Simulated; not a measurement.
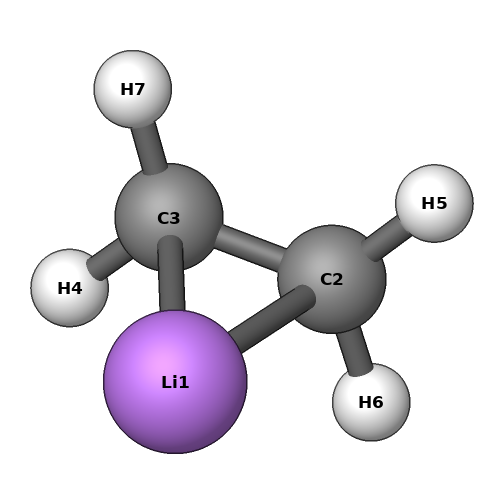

The questions are on Mulliken charges. The species has charge +1 and is a spin singlet. The computed structure is the end point of a PBE0-D4/def2-TZVP optimisation. No frequency run is at hand to confirm it as a minimum. Properties computed with RKS PBE0-D4/def2-TZVP.

Give the Mulliken charges atom by atom.

```csv
atom,value (e)
Li1,0.91
C2,−0.41
C3,−0.41
H4,0.23
H5,0.23
H6,0.23
H7,0.23
```

Mulliken values depend strongly on the basis set and can even reverse the polarity of a bond.

The PBE0-D4/def2-TZVP run behind this (7 atoms in its input) took 9.6 s of wall time on 2 threads of Arm Neoverse V1. The host was shared, so the time is rough. The program was a development build.
